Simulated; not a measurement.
**Ge3H (hydrogen-terminated (001) film, symmetric dihydride, 12 layers): band gap by G0W0 on PBEsol**

Aim: the quasiparticle gap of Ge3H (hydrogen-terminated (001) film, symmetric dihydride, 12 layers), starting from PBEsol.

Calculated with an electronic-structure code; PBEsol, then G0W0 on it, plane waves, PAW.

### Step 1. Starting point

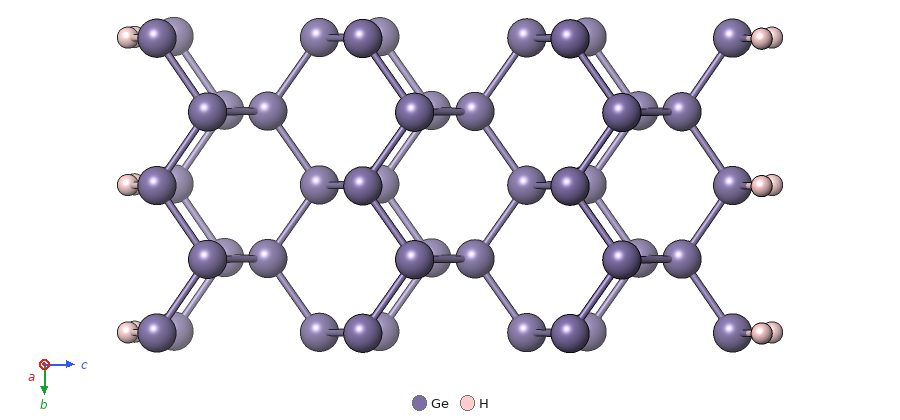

Start, viewed from the side, with the c axis across the page; germanium purple, hydrogen pink. 1×2×1 cells are drawn. Some periodic images of atoms are drawn too.

The cell holds 16 atoms: 12 Ge and 4 H. Its edges and angles: a = 4.001 Å, b = 4.001 Å, c = 57.900 Å, α = 90.0°, β = 90.0°, γ = 90.0°. It derives from Ge. Vacuum lies along c.

The structure was relaxed with PBEsol (ions only). The runs that relaxed it are not among those shown. The Coulomb interaction is cut off across the vacuum.

### Step 2. The PBEsol band structure

The cheap functional maps the bands first; the places of the edges decide which points the dearer methods must see.

This step: DFT, PBEsol, plane waves, PAW; PAW set soft_1.

The input, input.yaml:

```yaml
crystal:
  lattice:
    - [4.000810168, 0.0, 0.0]
    - [0.0, 4.000810168, 0.0]
    - [0.0, 0.0, 57.9]
  atoms:
    - { symbol: Ge, position: [0.0, 0.0, 0.366173649] }
    - { symbol: Ge, position: [1.0, 0.5, 0.3900647098] }
    - { symbol: Ge, position: [0.5, 0.5, 0.4144551672] }
    - { symbol: Ge, position: [0.5, 1.0, 0.4388543151] }
    - { symbol: Ge, position: [0.0, 0.0, 0.4633043648] }
    - { symbol: Ge, position: [1.0, 0.5, 0.4877660113] }
    - { symbol: Ge, position: [0.5, 0.5, 0.5122339887] }
    - { symbol: Ge, position: [0.5, 1.0, 0.5366956352] }
    - { symbol: Ge, position: [0.0, 0.0, 0.5611456849] }
    - { symbol: Ge, position: [1.0, 0.5, 0.5855448328] }
    - { symbol: Ge, position: [0.5, 0.5, 0.6099352902] }
    - { symbol: Ge, position: [0.5, 1.0, 0.633826351] }
    - { symbol: H, position: [0.3048298095, 1.0, 0.3500164872] }
    - { symbol: H, position: [0.6951701905, 1.0, 0.3500164872] }
    - { symbol: H, position: [0.1951701905, 1.0, 0.6499835128] }
    - { symbol: H, position: [0.8048298095, 0.0, 0.6499835128] }
  periodic: [true, true, false]
kpoints:
  mp_grid: { grid: [6, 6, 1] }
  band_path:
    path: [[0, 0, 0], [0.5, 0, 0], [0.5, 0.5, 0], [0, 0.5, 0], [0, 0, 0]]
    npoints: 10
hamiltonian:
  xc: pbesol
  pseudopotentials: { kind: paw, paw: { folder: soft_1 }, xc_functional: pbe }
scf:
  occupations: { method: fermi_dirac, width: 0.02 }
  n_extra_bands: 9
output:
  eigenvalues: true
  write_density: true
  write_potential: true
  elf: true
  volumetric_format: npy
```

Run with:

```sh
$ dft run input.yaml --threads 3 --pin off --max-ram 92160MiB --backend cuda --events-out ev --progress --plain --runs-dir out --devices 1 --max-vram 13GiB
```

Numbers of over 12 decimals in the logs are rounded to 6 here.

Output:

```text
scf.n_extra_bands = 9 over 86 filled bands (N_el = 172.0): the run solves 95 bands
GPUs: using 1 of 1 available (devices: 1).
Engine: dft, x86_64-unknown-linux-gnu
Pseudopotentials: kind: paw
Pseudopotential: Ge, paw, valence charge 14, recommended cutoff 420 eV (normal), soft_1/Ge.paw
Pseudopotential: H, paw, valence charge 1, recommended cutoff 420 eV (normal), soft_1/H.paw
Functional definition: PBEsol
  exchange = pbesol_x
  correlation = pbesol_c
device memory: the entry about to start is reckoned to put 8.1 GiB on a device that reports 63.8 GiB free (of which the cap on the GPU budget leaves the run 13.0 GiB)
GPU FFT provider: cuFFT
GPU libraries: cuBLAS 13.8.2, cuFFT 12.4.0, cuSOLVER 12.3.4
Crystal: 16 atoms, lattice volume = 926.775 Å³
Basis set: ecut = 420 eV, 18137 PW (Γ)
Bands: 95, of which v1, the nominal top of the filled ones, is band 86 counted from 1 (85 counted from 0)
Symmetry: 8 space group operations
Space group: Pmma (ITA 51), of the structure as read, at distance tolerance 9.7e-5 Å
k-points: 16 of 36
Non-local potential: Ge, projectors of the file, l = 0: 2, l = 1: 2, l = 2: 3, l = 3: 1
Non-local potential: H, projectors of the file, l = 0: 2, l = 1: 1
PAW form: soft (Blöchl's): semilocal exchange-correlation on the pseudo side does not see the compensation charge
PAW frozen core: Ge, regenerated for the run's functional, and the local potential with it (the file was generated under x = pbe(κ = 0.804, μ = 0.219515), c = pbe(β = 0.066725))
PAW one-centre angular grid: Ge, 590 points (default); XC on 64 Gauss nodes
PAW one-centre angular grid: H, 110 points (default); XC on 64 Gauss nodes
Initial density: superposition of atomic densities (neutral atoms: chi_scale 0, normalization atom)
Initial wavefunctions: pseudopotential atomic-orbital guess
GPU buffer pool allocated for 291600 grid points (all kernels)
GPU transforms: local potential and band sums: pruned to the plane-wave sphere, on 27×27×400
Functional: x = pbesol(κ = 0.804, μ = 0.123457), c = pbesol(β = 0.046)
iter 1 solved again at ethr=3.06e-3 eV; its pass at ethr=3.10e-3 eV (dr2=5.27e0 eV) is discarded
SCF iter   1: F=—  HF=-51104.547296 eV  |F-HF|=—  |Δ(HF+E_count)|=         —  Δρ=2.59e-2  dr2=5.23e0  ethr=3.06e-3  ⟨swp⟩=1.0  Hψ=8657  notcnv=0
preconditioner: auto → Resta (q_TF=auto, 2.061 Å⁻¹)  ε∞=1.6  [insulator: Δε(μ)=0.620 eV  Ē_g=20.998 eV  σ=0.020 eV  W_gap=1.00  n_scr=136 (ndim 8)  ℏωp=16.0 eV  f_vac=0.659  D(μ)=0.00/eV (n_scr^D=0)  ε∞_Penn≈1.6  vacuum switching on, ρ_ref=3.2e-2 e/Å³]
SCF iter   2: F=—  HF=-51103.552250 eV  |F-HF|=—  |Δ(HF+E_count)|=   9.95e-1  Δρ=1.20e-2  dr2=1.57e0  ethr=3.04e-3  ⟨swp⟩=3.2  Hψ=2188  notcnv=0  defer=2
SCF iter   3: F=—  HF=-51104.997494 eV  |F-HF|=—  |Δ(HF+E_count)|=    1.45e0  Δρ=8.73e-3  dr2=2.79e1  ethr=9.15e-4  ⟨swp⟩=4.6  Hψ=2668  notcnv=0  defer=33  recentre
SCF iter   4: F=—  HF=-51103.298131 eV  |F-HF|=—  |Δ(HF+E_count)|=    1.70e0  Δρ=2.22e-3  dr2=4.06e-1  ethr=9.15e-4  ⟨swp⟩=4.2  Hψ=2336  notcnv=0  defer=42
SCF iter   5: F=—  HF=-51103.261489 eV  |F-HF|=—  |Δ(HF+E_count)|=   3.66e-2  Δρ=1.37e-3  dr2=3.53e-2  ethr=2.36e-4  ⟨swp⟩=3.4  Hψ=2369  notcnv=0  defer=39
SCF iter   6: F=—  HF=-51103.260773 eV  |F-HF|=—  |Δ(HF+E_count)|=   7.16e-4  Δρ=5.11e-4  dr2=2.67e-3  ethr=2.06e-5  ⟨swp⟩=3.0  Hψ=2092  notcnv=0  defer=39
SCF iter   7: F=—  HF=-51103.261100 eV  |F-HF|=—  |Δ(HF+E_count)|=   3.26e-4  Δρ=1.25e-4  dr2=1.09e-3  ethr=1.55e-6  ⟨swp⟩=2.8  Hψ=1996  notcnv=0  defer=39
SCF iter   8: F=—  HF=-51103.260947 eV  |F-HF|=—  |Δ(HF+E_count)|=   1.52e-4  Δρ=4.05e-5  dr2=8.25e-5  ethr=6.36e-7  ⟨swp⟩=2.1  Hψ=1750  notcnv=0  defer=39
SCF iter   9: F=—  HF=-51103.261207 eV  |F-HF|=—  |Δ(HF+E_count)|=   2.60e-4  Δρ=1.28e-5  dr2=3.65e-6  ethr=4.80e-8  ⟨swp⟩=2.3  Hψ=1946  notcnv=0  defer=39
SCF iter  10: F=—  HF=-51103.261207 eV  |F-HF|=—  |Δ(HF+E_count)|=   2.64e-7  Δρ=3.98e-6  dr2=1.41e-6  ethr=2.12e-9  ⟨swp⟩=3.6  Hψ=3214  notcnv=0  defer=39
SCF iter  11: F=-51103.261207 eV  HF=-51103.261207 eV  |F-HF|=5.13e-8  |Δ(HF+E_count)|=   9.68e-8  Δρ=1.27e-6  dr2=6.69e-8  ethr=5.81e-11  ⟨swp⟩=11.9  Hψ=5662  notcnv=0
SCF 1 converged in 11 iterations: F = -51103.261207 eV  dr2 = 6.69e-8
  greatest PAW one-centre occupation: 0.998 electrons in one spin orbital (limit 2), on the Ge atom at site 11 (counted from 0), in its partial waves of l = 2
device memory: the entry about to start is reckoned to put 6.2 GiB on a device that reports 53.6 GiB free (of which the cap on the GPU budget leaves the run 12.9 GiB)
NSCF: frozen V_eff on 41 k-points
WARN: The output density's exchange-correlation potential varies sharply where the density is thin. Do not read a vacuum level from v_tot or v_xc, or from such a field of the output density. On a cell that repeats whose density bears no net charge and no dipole along the vacuum's axis use v_es (v_loc + v_h of the components); under efield.dipole_correction with no amplitude use v_es + v_field, which holds any externa [...]
SCF converged after 11 iterations
Free energy (F): -51103.261207 eV
Harris-Foulkes:  -51103.261207 eV  (|F-HF|=5.13e-8)
Internal energy: -51103.261207 eV  (E = F + TS)
E sigma→0 (E₀):  -51103.261207 eV
Fermi energy:    -4.053675 eV
--- Per-component energies (eV) ---
  E_band       = -3961.975359
  E_kinetic    = 1167.938400
  E_local      = -1480809.174660  (includes V_loc(G=0)·N_el)
  E_nonlocal   = 2639.415541
  E_hartree    = 738688.563165
  E_xc         = -886.929819
  E_vxc        = -826.011714  (∫ρ·V_xc dr)
  E_paw        = -23675.491068  (= ΣΔE_a)
  E_vpaw       = -3511.074822  (= ΣTr[D̂ρ^β])
  E_aug_tail   = -0.003472  (compensation charges beyond the density's cutoff)
  E_ewald      = 711761.405452
  E_core_change = 11.015253  (= ΣΔE_core)
  E_smearing   = -0.000000  (= −TS)
  E_closure    = -0.000000  (closes the sum)
  Σ components = -51103.261207   (vs F -51103.261207, Δ=0.00e0)
--- Band table (eV; the first three rows and the last of 16) ---
  k-point 0: bands = [... 82 lower, -5.0353, -5.0304, -4.3969, -4.3893, -3.7268, -3.5270, -3.5169, -3.2358, ... 5 higher]
  k-point 1: bands = [... 82 lower, -5.3131, -5.0458, -4.9337, -4.5030, -3.1672, -3.0435, -2.9602, -2.7677, ... 5 higher]
  k-point 2: bands = [... 82 lower, -5.6948, -5.5713, -5.1888, -4.9129, -3.4509, -3.4241, -2.7413, -2.7330, ... 5 higher]
  k-point 15: bands = [... 82 lower, -7.2901, -7.2901, -7.2879, -7.2879, -3.1493, -3.1493, -3.0764, -3.0764, ... 5 higher]
  ° read free of the cell's end (the report's vacuum.weakly_bound_levels)
```

Wall time 19 s (1 × NVIDIA H100 80GB HBM3 (shared by 6 runs) with 3 threads of AMD EPYC 7R13 (Zen 3), shared host); peak memory 1.5 GiB; 18 s of CPU time.

Numbers from this step:

```yaml
filled_bands: 86
gap: 0.6625 eV
valence_top_at: Γ
conduction_bottom_at: Γ
least_direct_gap: 0.6625 eV
cell_height: 57.9 Å
thickness_between_outer_atoms: 17.37 Å
ionisation_potential_top_face: 4.389 eV
electron_affinity_top_face: 3.727 eV
```

The gap is direct, at Γ.

The electronic bands at the labelled points (eV, zero at the top of the highest nominally filled band):

```csv
point,band 83,band 84,band 85,band 86,band 87,band 88,band 89,band 90
Γ,-0.65,-0.64,-0.01,0.00,0.66,0.86,0.87,1.15
X,-1.17,-1.17,-1.10,-1.10,0.78,0.78,1.64,1.64
S,-2.90,-2.90,-2.90,-2.90,1.24,1.24,1.31,1.31
Y,-1.21,-1.18,-1.16,-1.15,0.71,0.78,1.46,1.70
Γ,-0.65,-0.64,-0.01,0.00,0.66,0.86,0.87,1.15
```

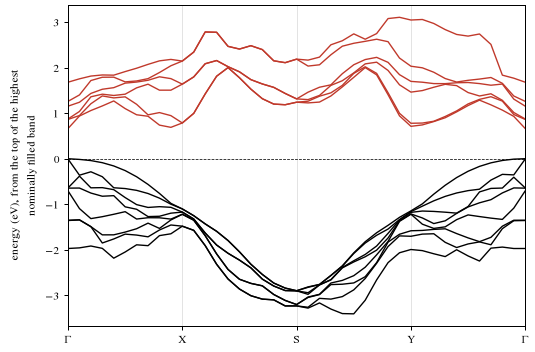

Electronic bands along the path; lines of filled and empty bands in two colours.

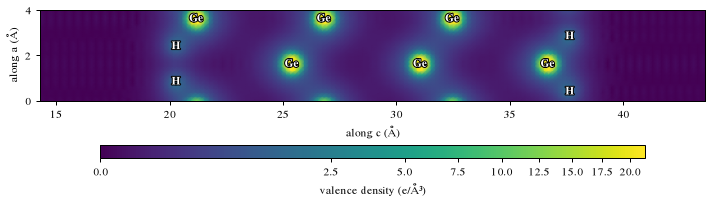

Valence density in the ca plane at fractional y = 0.000, with atoms of Ge and H within 0.2 Å of it. It is the smooth field of the valence electrons, not physical close to the nuclei. The map starts off the cell's origin, so that atoms lie inside it. The colour scale is stretched toward low values. The far vacuum is left out of the map.

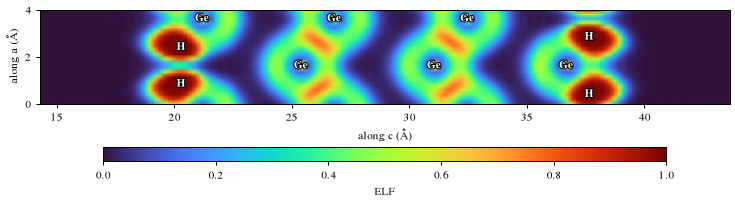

ELF in the ca plane at fractional y = 0.000, with atoms of Ge and H within 0.2 Å of it. It is the smooth field of the valence electrons, not physical close to the nuclei. The map starts off the cell's origin, so that atoms lie inside it. The far vacuum is left out of the map.

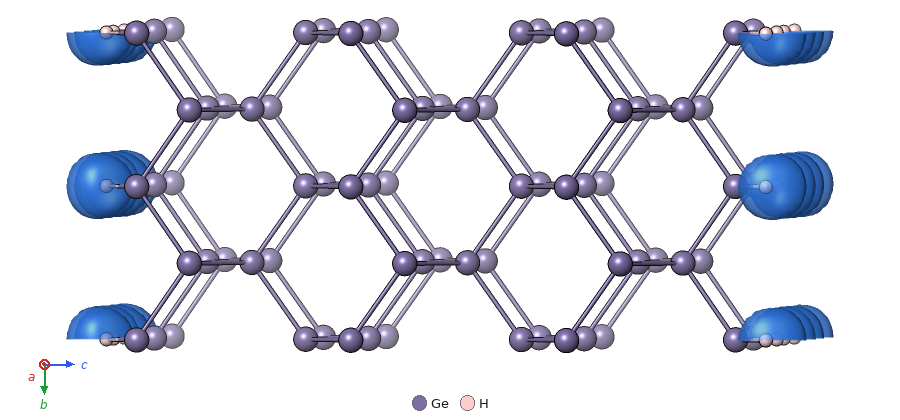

Surface of ELF = 0.85. 2×2×1 cells are drawn.

(Continued in part 2 of 2.)

[Paths, hosts, dates, memory and timing lines, banners, echoed tables and standing remarks are left out of the program output.]

[Logs are printed without paths, hosts, clocks, repeated set-up lines and the standing remarks that a program may print on its own settings, such as how far it seeks lower states.]

[Runs of the session that timed out or met a known fault of the program may be left out.]

[Cells called generated may have been cut or substituted from an entry of the Crystallography Open Database or the Materials Project.]

[Hosts, paths, dates, database ids (printed as entryN), source tags and the programs' standing remarks are cut or masked in the printed files.]
